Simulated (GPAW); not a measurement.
# N K ELNES/XANES of wurtzite (AlN)₁₋ₓ(InN)ₓ at x = 0.125 from DFT, part 2 of 3

Aim: the N K edge in wurtzite (AlN)₁₋ₓ(InN)ₓ at x = 0.125, one member of a composition series.

GPAW 26.7.0; X-ray absorption from dipole matrix elements to empty bands, plane-wave PAW LDA.

So far. Step 3 (Ground state of the crystal): The mesh shows a gap of 3.15 eV. The excited electron is kept all the same, so that all members of the series, with or without a gap, are treated alike.

## (5) Spectrum with XCH, N atom 2

The holes are 5.1 Å apart. In GPAW the data set carries the hole's charge, so charge=0 means a charged cell and charge=-1 a neutral one. The excited electron is kept in the cell, where it fills the lowest empty states and screens the hole. After the field has converged, empty bands are computed with the density fixed and the dipole matrix elements are summed.

The absorber has 1 Al at 1.86 Å, 1 Al at 1.87 Å, 1 Al at 1.89 Å and 1 In at 2.09 Å (distorted tetrahedral).

xas.py

```python
import numpy as np
from ase import Atoms
from ase.parallel import parprint, paropen
from gpaw import GPAW, PW, FermiDirac, Mixer, MixerDif, setup_paths
from gpaw.test import gen
setup_paths.insert(0, '.')
gen('N', name='fch1s', xcname='LDA', corehole=(1, 0, 1), write_xml=True)
from gpaw.mpi import world
world.barrier()

atoms = Atoms('AlNAlNInNAlNAlNAlNAlNAlN',
    cell=[[6.33225, 0, 0],
     [0, 5.483889, 0],
     [0, 0, 5.072125]],
    scaled_positions=[[0.9929815, 0.9995781, 0.0016424],
     [0.976357, 0.3190144, 0.1282318],
     [0.9931636, 0.3293339, 0.4994505],
     [0.9977376, 0.998799, 0.62435],
     [0.2496828, 0.5000644, 0.0036261],
     [0.2499778, 0.8689883, 0.1271361],
     [0.249886, 0.8423019, 0.5000439],
     [0.2495143, 0.4999332, 0.57862],
     [0.5068164, 0.999499, 0.0020397],
     [0.5228168, 0.3188432, 0.128738],
     [0.5057445, 0.329133, 0.4999143],
     [0.502138, 0.9984605, 0.6247632],
     [0.7494836, 0.4988069, 0.0008483],
     [0.7500541, 0.8257383, 0.1228532],
     [0.749877, 0.8308698, 0.5021817],
     [0.7494075, 0.5010186, 0.6249145]],
    pbc=True)
atoms.calc = calc = GPAW(legacy_gpaw=True, mode=PW(500, force_complex_dtype=True), xc='LDA', setups={1: 'fch1s'},
    kpts={'size': (3, 3, 3), 'gamma': True}, occupations=FermiDirac(0.04),
    charge=-1, mixer=Mixer(0.1, 5, 50), maxiter=150,
    convergence={'density': 0.0001, 'eigenstates': 1e-6}, txt='scf.txt')
energy = atoms.get_potential_energy() + calc.get_reference_energy()
ef = calc.get_fermi_level()
out = dict(energy=energy, fermi=ef, forces=atoms.get_forces().tolist())
parprint(f'all-electron energy {energy:.4f} eV, Fermi level {ef:.4f} eV')
ev = np.array([[calc.get_eigenvalues(k, s) for k in range(len(calc.get_ibz_k_points()))] for s in range(calc.get_number_of_spins())])
out['homo'], out['lumo'], out['counts'] = ev[ev < ef].max(), ev[ev > ef].min(), sorted(set((ev < ef).sum((0, 2)).tolist()))
out['filled'] = (ev[:, 0] < ef).sum(1).tolist()

from ase.units import Ha
from gpaw.xas import dipole_matrix_elements
nb = int(calc.get_number_of_electrons() / 2) + 92
top, nb = nb, nb + 8 + nb // 12
nscf = calc.fixed_density(kpts={'size': (4, 4, 4), 'gamma': True}, nbands=nb,
    convergence={'bands': top, 'eigenstates': 5e-3}, maxiter=60, txt='nscf.txt')
cell = atoms.cell.array
ops = [cell.T @ U.T @ np.linalg.inv(cell.T) for U in nscf.wfs.kd.symmetry.op_scc]
filled = [37]  # bands filled in the ground state, by spin
E = np.arange(-6, 30, 0.1)
fwhm = np.interp(E, [4, 25], [0.9, 3.5])
Y, X, zero, highest = 0, 0, 1e9, 1e9
for spin in range(nscf.get_number_of_spins()):
    wfs = nscf.wfs
    mine = wfs.bd.get_slice()  # this rank's bands
    A = dipole_matrix_elements(wfs.setups[1])
    eps = np.zeros((wfs.kd.nibzkpts, nb))
    d = np.zeros((3, A.shape[1], wfs.kd.nibzkpts, nb), complex)
    for kpt in wfs.kpt_u:
        if kpt.s == spin and 1 in kpt.P_ani:
            eps[kpt.k, mine] = kpt.eps_n * Ha
            d[:, :, kpt.k, mine] = (kpt.weight * wfs.nspins / 2) ** 0.5 * np.inner(A, kpt.P_ani[1])
    world.sum(eps)
    world.sum(d)
    T = np.einsum('amkn,bmkn->abkn', d, d.conj()).real
    T = sum(np.einsum('ai,ijkn,bj->abkn', R, T, R) for R in ops) / len(ops)
    empty = np.ones_like(eps, bool) & (np.arange(nb) >= filled[spin])
    zero, highest = min(zero, eps[empty].min()), min(highest, eps[:, top - 1].min())
    lines = [(eps, T, empty)] if spin == 0 else lines + [(eps, T, empty)]
for eps, T, empty in lines:
    f = np.einsum('aakn->akn', T).reshape(3, -1)
    x = eps.ravel() - zero
    w = np.interp(x, E, fwhm) / 2.35482
    g = np.exp(-0.5 * ((E[:, None] - x) / w) ** 2) / (w * (2 * np.pi) ** 0.5)
    Y = Y + (f * empty.ravel()) @ g.T
    X = X + (f * ~empty.ravel()) @ g.T
out.update(E=E.round(2).tolist(), xas=Y.tolist(), xes=X.tolist(), zero=zero, valid=highest - zero, nk=len(eps), nb=nb)
for i in range(0, len(E), 10):
    parprint(f'{E[i]:7.2f}', *(f'{v:10.3e}' for v in Y[:, i]))
import json
with paropen('out.json', 'w') as f:
    json.dump(out, f)
```

The run is started by

```sh
OMP_NUM_THREADS=1 mpirun -n 4 gpaw python xas.py
```

Numbers of over 12 decimals in the logs are rounded to 6 here.

Log:

```text
Input parameters:
  charge: -1
  convergence: {density: 0.0001,
                eigenstates: 1e-06}
  kpts: {gamma: True,
         size: (3, 3, 3)}
  maxiter: 150
  mixer: {backend: pulay,
          beta: 0.1,
          method: separate,
          nmaxold: 5,
          weight: 50}
  mode: {ecut: 500.0,
         force_complex_dtype: True,
         name: pw}
  occupations: {fixmagmom: False,
                name: fermi-dirac,
                width: 0.04}
  setups: {1: fch1s}

Initialize ...

[... PAW data sets ...]

Reference energy: -217233.494874  # eV

Spin-paired calculation

[... convergence settings ...]
Symmetries present (total): 1
  [... symmetry matrices ...]

27 k-points: 3 x 3 x 3 Monkhorst-Pack grid
14 k-points in the irreducible part of the Brillouin zone
       k-points in crystal coordinates                weights
   0:     0.00000000    0.00000000    0.00000000          1/27
   1:     0.00000000    0.00000000    0.33333333          2/27
   2:     0.00000000    0.33333333   -0.33333333          2/27
   3:     0.00000000    0.33333333    0.00000000          2/27
   4:     0.00000000    0.33333333    0.33333333          2/27
   5:     0.33333333   -0.33333333   -0.33333333          2/27
   6:     0.33333333   -0.33333333    0.00000000          2/27
   7:     0.33333333   -0.33333333    0.33333333          2/27
   8:     0.33333333    0.00000000   -0.33333333          2/27
   9:     0.33333333    0.00000000    0.00000000          2/27
          ...
  13:     0.33333333    0.33333333    0.33333333          2/27

Wave functions: Plane wave expansion
  Cutoff energy: 500.000 eV
  Number of coefficients (min, max): 4439, 4479
  Pulay-stress correction: 0.000000 eV/Ang^3 (de/decut=0.000000)
  Using FFTW library
  Wavefunction extrapolation:
    Improved wavefunction reuse through dual PAW basis

Occupation numbers: Fermi-Dirac:
  width: 0.0400  # eV

Eigensolver
   Davidson(niter=2)

Densities:
  Coarse grid: 35*30*27 grid
  Fine grid: 70*60*54 grid
  Total Charge: 0.000000

Density mixing:
  Method: separate
  Backend: pulay
  Linear mixing parameter: 0.1
  old densities: 5
  Width of damping distribution: 1.1
  Damping of long wavelength oscillations: 50

[... Hamiltonian set-up ...]
Number of atoms: 16
Number of atomic orbitals: 69
Number of bands in calculation: 49
Number of valence electrons: 75
Bands to converge: occupied

... initialized

Initializing position-dependent things.

Density initialized from atomic densities
Creating initial wave functions:
  49 bands from LCAO basis set

Positions:
   0 Al     6.287807    5.481575    0.008330    ( 0.0000,  0.0000,  0.0000)
   1 N      6.182537    1.749440    0.650408    ( 0.0000,  0.0000,  0.0000)
   2 Al     6.288960    1.806031    2.533275    ( 0.0000,  0.0000,  0.0000)
   3 N      6.317924    5.477303    3.166781    ( 0.0000,  0.0000,  0.0000)
   4 In     1.581054    2.742298    0.018392    ( 0.0000,  0.0000,  0.0000)
   5 N      1.582922    4.765435    0.644850    ( 0.0000,  0.0000,  0.0000)
   6 Al     1.582341    4.619090    2.536285    ( 0.0000,  0.0000,  0.0000)
[...]
13 N      4.749530    4.528257    0.623127    ( 0.0000,  0.0000,  0.0000)
  14 Al     4.748409    4.556398    2.547128    ( 0.0000,  0.0000,  0.0000)
  15 N      4.745436    2.747530    3.169644    ( 0.0000,  0.0000,  0.0000)

Unit cell:
           periodic     x           y           z      points  spacing
  1. axis:    yes    6.332250    0.000000    0.000000    35     0.1809
  2. axis:    yes    0.000000    5.483889    0.000000    30     0.1828
  3. axis:    yes    0.000000    0.000000    5.072125    27     0.1879

  Lengths:   6.332250   5.483889   5.072125
  Angles:   90.000000  90.000000  90.000000

Effective grid spacing dv^(1/3) = 0.1838

iter:   1  -155.156736
iter:   2  -146.698473   -1.06  -0.67
iter:   3  -136.739571   -0.40  -0.76
iter:   4  -136.582084   -1.88  -1.13
iter:   5  -136.420017   -2.20  -1.24
iter:   6  -136.375003   -1.84  -1.84
iter:   7  -136.297662   -2.76  -1.90
iter:   8  -136.294779   -3.44  -2.31
iter:   9  -136.295155c  -3.79  -2.60
iter:  10  -136.292819c  -4.01  -2.55
iter:  11  -136.292839c  -4.60  -3.07
iter:  12  -136.292645c  -5.16  -3.18
iter:  13  -136.292634c  -6.38c -3.46
iter:  14  -136.292618c  -6.03c -3.58
iter:  15  -136.292617c  -6.68c -4.12c

Converged after 15 iterations.

Dipole moment: (11.579525, 6.187233, -6.370209) |e|*Ang

Energy contributions relative to reference atoms: (reference = -217233.494874)

Kinetic:       +133.855454
Potential:     -115.189026
External:        +0.000000
XC:            -154.301631
Entropy (-ST):   -0.016190
Local:           -0.649319
SIC:             +0.000000
--------------------------
Free energy:   -136.300712
Extrapolated:  -136.292617

Showing only first 2 kpts
 Kpt  Band  Eigenvalues  Occupancy
  0    35      5.70831    2.00000
  0    36      5.85104    2.00000
  0    37      8.82524    2.00000
  0    38     11.22742    0.00000

  1    35      5.51117    2.00000
  1    36      5.70038    2.00000
  1    37      9.95530    1.99992
[...]
Fermi level: 10.36227

No gap
No difference between direct/indirect transitions

Forces in eV/Ang:
  0 Al    0.44113   -1.00151   -0.28939
  1 N    -1.91730   -1.26050    1.08884
  2 Al    0.37443    0.16259    0.92356
  3 N    -0.21872    0.44204   -0.13658
  4 In    0.89745    0.69599   -0.50711
  5 N    -0.22277    1.12797    0.34586
  6 Al    0.24193   -0.15124   -0.05567
[...]
13 N     0.31960   -0.00419    0.11382
 14 Al   -0.26749    0.10951    0.15555
 15 N     0.29492   -0.21844   -0.10368
Scalar-relativistic atomic LDA calculation for N (Nitrogen, Z=7)
Core hole in 1s state (1s occupation: 1.0)
300 radial gridpoints.
|------------------------------------------------|
|------------------------------------------------|
[... the atom generator's iteration count ...]

Energy contributions:
-------------------------
Kinetic:      +38.530757
XC:            -4.452581
Potential:    -72.816894
-------------------------
Total:        -38.738717

state      eigenvalue         ekin         rmax
-----------------------------------------------
1s^1.0 :   -16.643762    23.347388        0.145
2s^2.0 :    -1.332146     3.154276        0.915
2p^3.0 :    -0.925852     2.958273        0.782
-----------------------------------------------
(units: Bohr and Hartree)

Generating PAW setup
Kinetic energy of the core from tauc = 23.362075
Cutoffs:
rc(s)=1.140
rc(p)=1.000
rc(d)=1.090
rc(vbar)=1.120
rc(comp)=1.090
rc(nct)=1.140

Kinetic energy of the core states: 23.347388
Charge: 1.0
Core electrons: 1.0
Valence electrons: 5.0
Pseudo-core charge: 0.003881
Shape function alpha=8.417
Pseudo-electron charge 4.904142
state    eigenvalue         norm
--------------------------------
2s(2) :    -1.332146     1.098259
*s    :    -0.332146
2p(3) :    -0.925852     0.901248
*p    :     0.074148
*d    :     0.000000
--------------------------------

Diagonalizing with gridspacing h=0.050

state   all-electron     PAW
-------------------------------
2s:      -1.332146    -1.333594
2p:      -0.925852    -0.929974
*d:                   -0.063788
*f:                   -0.013854
-------------------------------
all-electron energy -217369.7875 eV, Fermi level 10.3623 eV
[...]
27.00  8.117e-05  1.080e-04  8.397e-05
  28.00  8.455e-05  1.073e-04  7.529e-05
  29.00  8.922e-05  1.001e-04  6.960e-05
```

The job ended after 2 min (4 MPI ranks of Intel Xeon Platinum 8259CL at 2.50GHz (Skylake/Cascade Lake), shared host; peak memory 0.47 GiB).

The N K spectrum, N atom 2, excited-electron core hole (neutral cell) (energy from the bottom of the conduction band, which holds the excited electron; intensity scaled to a mean of 1 over the first 20 eV):

```csv
E (eV),isotropic,ε ∥ x,ε ∥ y,ε ∥ z
-2.0,0.00,0.00,0.00,0.00
-0.5,0.00,0.00,0.00,0.00
1.0,0.42,0.74,0.31,0.21
2.5,1.44,1.38,1.30,1.62
4.0,1.36,1.54,1.32,1.22
5.5,1.70,1.37,1.94,1.78
7.0,1.71,1.19,1.85,2.08
8.5,1.69,1.82,1.54,1.71
10.0,0.93,1.31,0.92,0.54
11.5,0.76,0.90,0.73,0.66
13.0,0.53,0.53,0.45,0.62
14.5,0.48,0.45,0.47,0.52
16.0,0.52,0.43,0.54,0.58
17.5,0.67,0.50,0.65,0.85
19.0,0.88,0.73,0.89,1.01
20.5,1.01,0.86,1.14,1.04
22.0,1.09,0.92,1.21,1.16
23.5,1.03,0.88,1.01,1.19
25.0,0.87,0.75,0.87,0.99
```

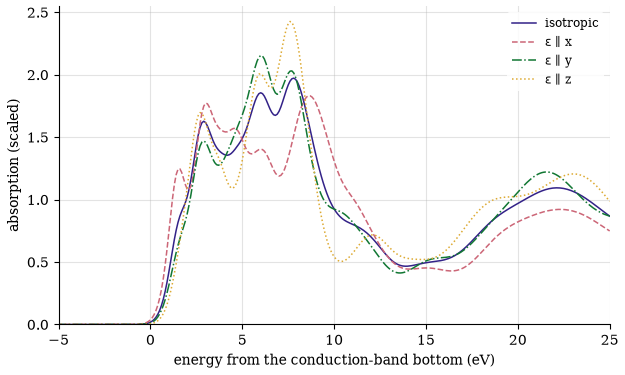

The N K edge, N atom 2, excited-electron core hole (neutral cell): main maxima at 2.9, 6.0 and 7.8 eV.

Main maxima below 24 eV (height): 2.9 eV (1.63), 6.0 eV (1.86), 7.8 eV (1.97) and 22.1 eV (1.09). A K edge sees empty p states on the absorber.

The total-energy difference is 402.69 eV. One term is added: -7.76 eV, since the hole is spin-paired here and a spin-polarised one costs that much less in the free atom (computed apart). The photon energy is then 394.93 eV. The functional leaves an error in such absolute values: in the free atom LDA prices this hole 3.5 eV below PBE (computed apart), and PBE is itself good to a few eV.

## (6) Reference energy of the cell

The absorbing element, whose data set is made anew, changes for the next run, so it gets a reference energy of its own.

scf.py

```python
import numpy as np
from ase import Atoms
from ase.parallel import parprint, paropen
from gpaw import GPAW, PW, FermiDirac, Mixer, MixerDif, setup_paths
from gpaw.test import gen
setup_paths.insert(0, '.')
gen('Al', name='nch1s', xcname='LDA', corehole=(1, 0, 0), write_xml=True)
from gpaw.mpi import world
world.barrier()

atoms = Atoms('AlNAlNInNAlNAlNAlNAlNAlN',
    cell=[[6.33225, 0, 0],
     [0, 5.483889, 0],
     [0, 0, 5.072125]],
    scaled_positions=[[0.9929815, 0.9995781, 0.0016424],
     [0.976357, 0.3190144, 0.1282318],
     [0.9931636, 0.3293339, 0.4994505],
     [0.9977376, 0.998799, 0.62435],
     [0.2496828, 0.5000644, 0.0036261],
     [0.2499778, 0.8689883, 0.1271361],
     [0.249886, 0.8423019, 0.5000439],
     [0.2495143, 0.4999332, 0.57862],
     [0.5068164, 0.999499, 0.0020397],
     [0.5228168, 0.3188432, 0.128738],
     [0.5057445, 0.329133, 0.4999143],
     [0.502138, 0.9984605, 0.6247632],
     [0.7494836, 0.4988069, 0.0008483],
     [0.7500541, 0.8257383, 0.1228532],
     [0.749877, 0.8308698, 0.5021817],
     [0.7494075, 0.5010186, 0.6249145]],
    pbc=True)
atoms.calc = calc = GPAW(legacy_gpaw=True, mode=PW(500, force_complex_dtype=True), xc='LDA', setups={0: 'nch1s'},
    kpts={'size': (3, 3, 3), 'gamma': True}, occupations=FermiDirac(0.02),
    charge=0, mixer=Mixer(0.1, 5, 50), maxiter=150,
    convergence={'density': 0.0001, 'eigenstates': 1e-6}, txt='scf.txt')
energy = atoms.get_potential_energy() + calc.get_reference_energy()
ef = calc.get_fermi_level()
out = dict(energy=energy, fermi=ef, forces=atoms.get_forces().tolist())
parprint(f'all-electron energy {energy:.4f} eV, Fermi level {ef:.4f} eV')
ev = np.array([[calc.get_eigenvalues(k, s) for k in range(len(calc.get_ibz_k_points()))] for s in range(calc.get_number_of_spins())])
out['homo'], out['lumo'], out['counts'] = ev[ev < ef].max(), ev[ev > ef].min(), sorted(set((ev < ef).sum((0, 2)).tolist()))
out['filled'] = (ev[:, 0] < ef).sum(1).tolist()
import json
with paropen('out.json', 'w') as f:
    json.dump(out, f)
```

The run is started by

```sh
OMP_NUM_THREADS=1 mpirun -n 4 gpaw python scf.py
```

Log:

```text
Input parameters:
  convergence: {density: 0.0001,
                eigenstates: 1e-06}
  kpts: {gamma: True,
         size: (3, 3, 3)}
  maxiter: 150
  mixer: {backend: pulay,
          beta: 0.1,
          method: separate,
          nmaxold: 5,
          weight: 50}
  mode: {ecut: 500.0,
         force_complex_dtype: True,
         name: pw}
  occupations: {fixmagmom: False,
                name: fermi-dirac,
[...]
3s(2) :    -0.287726     1.053448
*s    :     0.712274
3p(1) :    -0.102289     0.999482
*p    :     0.897711
*d    :     0.000000
--------------------------------

Diagonalizing with gridspacing h=0.050

state   all-electron     PAW
-------------------------------
3s:      -0.287726    -0.287811
3p:      -0.102289    -0.102345
*d:                    0.027274
*f:                    0.064816
-------------------------------
all-electron energy -217772.4741 eV, Fermi level 6.6568 eV
[key lines of the parts left out:]
Converged after 17 iterations.
Dipole moment: (10.334302, 6.327850, -6.265501) |e|*Ang
Free energy:   -122.238945
Fermi level: 6.65684
```

Wall time 35 s (4 MPI ranks); peak memory 0.28 GiB; 2.3 min of CPU time.

Reference energy: -217772.474 eV with the cores included.

(Continued in part 3 of 3.)

[Banner, clock and machine lines of the logs are left out without a mark of their own.]

[Logs are printed without paths, hosts, clocks, repeated set-up lines and the standing remarks that a program may print on its own settings, such as how far it seeks lower states.]

[Hosts, paths, dates, database ids (printed as entryN), source tags and the programs' standing remarks are cut or masked in the printed files.]

[Lists of maxima count a maximum above −3 eV only where it reaches 4 % of the highest in the window and stands out from its surroundings by 2 % of it (1.5 % where it reaches 55 %); shoulders and weaker maxima are passed over, and of the rest the first, up to two pre-edge ones and the few strongest are named.]
